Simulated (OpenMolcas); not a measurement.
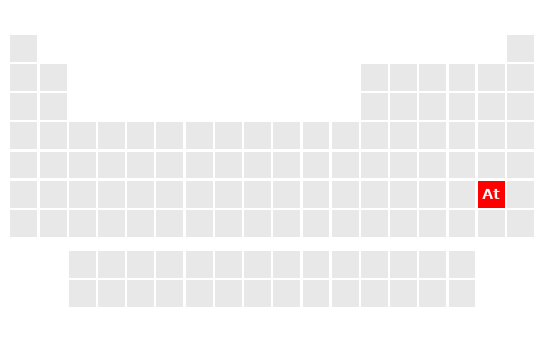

Figure 1. The place of astatine in the periodic table.

## Multiconfigurational calculation, with input and output: At⁵⁺

- system: At⁵⁺.
- method: state-averaged CASSCF, active space 2 electrons in the shells 6s 6p, basis ANO-RCC-MB, DKH2 scalar Hamiltonian, spin-orbit coupling by RASSI with atomic mean-field integrals (OpenMolcas)

## Input
```
&GATEWAY
Coord
1

At 0.0 0.0 0.0
Basis=ANO-RCC-MB
Group=XYZ
NoMove
AngMom=0.0 0.0 0.0
AMFI
&SEWARD
&RASSCF
FileOrb=start.orb
Symmetry=1
Spin=3
nActEl=2 0 0
Inactive=19 20
Ras2=1 3
CIRoot=3 3 1
SDav=3
CIMx=300
Iter=78 100
PrWF=0.3
OrbListing=Nothing
MaxOrb=0
Atom
CIOnly
>>> COPY $Project.JobIph JOB001
```

The file start.orb holds starting orbitals from an earlier step.

Launched with:
```bash
OMP_NUM_THREADS=1 MOLCAS_MEM=2252 MOLCAS_PROJECT=a pymolcas a.inp > a.log  # once for each step of the input, in one work folder
```

## Log (extracts)
```
--- SEWARD ---
Basis set label: AT.ANO-RCC...6S5P3D1F.

      Electronic valence basis set:
      ------------------
      Associated Effective Charge  85.000000 au
      Associated Actual Charge     85.000000 au
      Nuclear Model: Point charge

      Shell  nPrim  nBasis  Cartesian Spherical Contaminant
         s      25       6        X
         p      22       5        X
         d      16       3                 X
         f      12       1                 X
                  Relativistic Douglas-Kroll-Hess integrals:
                    - DKH order of Hamiltonian: 2
                    - DKH order of Properties : 0
                  Atomic mean-field integrals
--- RASSCF ---

         Deleted:   0   0
 Basis functions:  21  22
  Have you used a too small basis set?
 ********************************************
--- Stop Module: rasscf at  /rc=_RC_INPUT_ERROR_ ---
.####################.
.# User input error #.
.####################.
```

## What the run reported

- outcome: refused by the program
- hardware: 1 CPU thread, shared host

## What went wrong

One thing in this input was made wrong on purpose: swapped irreps. The program refused the input; the driver noted: RASSCF spin 3: _RC_INPUT_ERROR_.

Timing: the OpenMolcas run behind this lasted 0.21 s of wall time on one thread (processor not recorded).
